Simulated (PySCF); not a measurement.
C$_{5}$H$_{8}$N$_{2}$Si

```xyz
16

C    -1.3945    1.3878    1.4906
C    -1.5292    0.4139    0.8062
C    -1.5879   -0.8197    0.0344
N    -0.3125   -1.5007   -0.1094
C     0.5990   -0.9381   -1.0908
Si    1.3107    0.8285   -0.8077
C     1.8071    0.8966    0.9901
N     2.1145    0.9070    2.0940
H    -1.3073    2.2504    2.0817
H    -2.2753   -1.5113    0.5368
H    -1.9797   -0.6139   -0.9677
H     0.1428   -1.5749    0.7956
H     0.0856   -0.9633   -2.0579
H     1.4326   -1.6434   -1.1692
H     0.3508    1.9044   -1.0423
H     2.5354    0.9855   -1.5957
```

Geometry: GFN2-xTB.

The calculation used PBE0/def2-SVPD, SCF density, gas phase in PySCF.

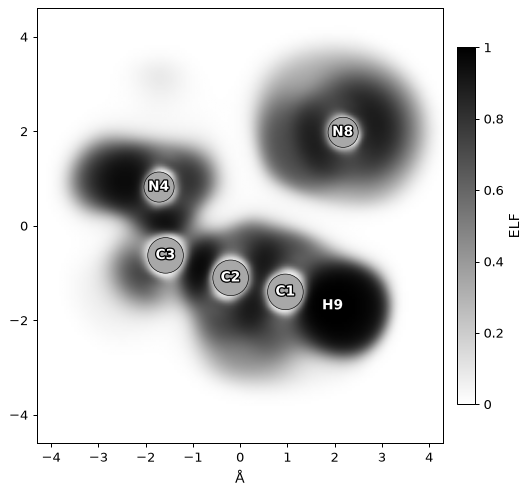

Figure 1. ELF on the plane of atoms C2, C3 and N4. Grey discs cover the atomic cores.

> Interpret the plot.

The plane passes through C, N and H nuclei.
C–C (1.20 Å): the ELF peaks at about 0.80 between the atoms (a short, multiple covalent bond).
C–H (1.05 Å): the ELF climbs to about 1 towards the hydrogen, as it does in any bond to H; a covalent bond by its length.
The ELF also peaks beside N4 and N8, away from the bonds: lone-pair regions.

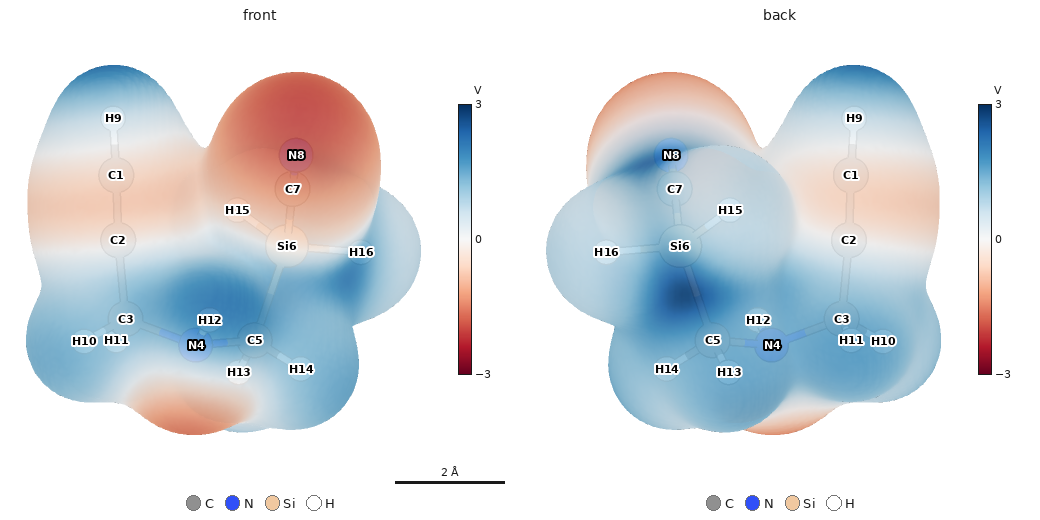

Figure 2. The molecular electrostatic potential painted on the density surface at 0.004 e/bohr³, seen from the front and from behind; the colour scale runs from red (negative) to blue (positive).

> Which sites attract a positive test charge, and which a negative one?

A positive charge is drawn to the negative regions and a negative charge to the positive ones. The most negative region (about −2.0 V, or −46 kcal/mol for a unit charge) lies over N8, the most positive (about +2.5 V, or +58 kcal/mol for a unit charge) over Si6. N8 is a likely acceptor of a hydrogen bond.

> What dipole moment does the calculation give?

Its dipole moment is 3.42 D.

Time and hardware: the TDDFT PBE0/def2-SVPD run behind this (16 atoms in its input) took 54 s (wall time) on one thread of Arm Neoverse V2, with a peak memory of 1 GiB. The host was shared with other jobs, which can slow a run.
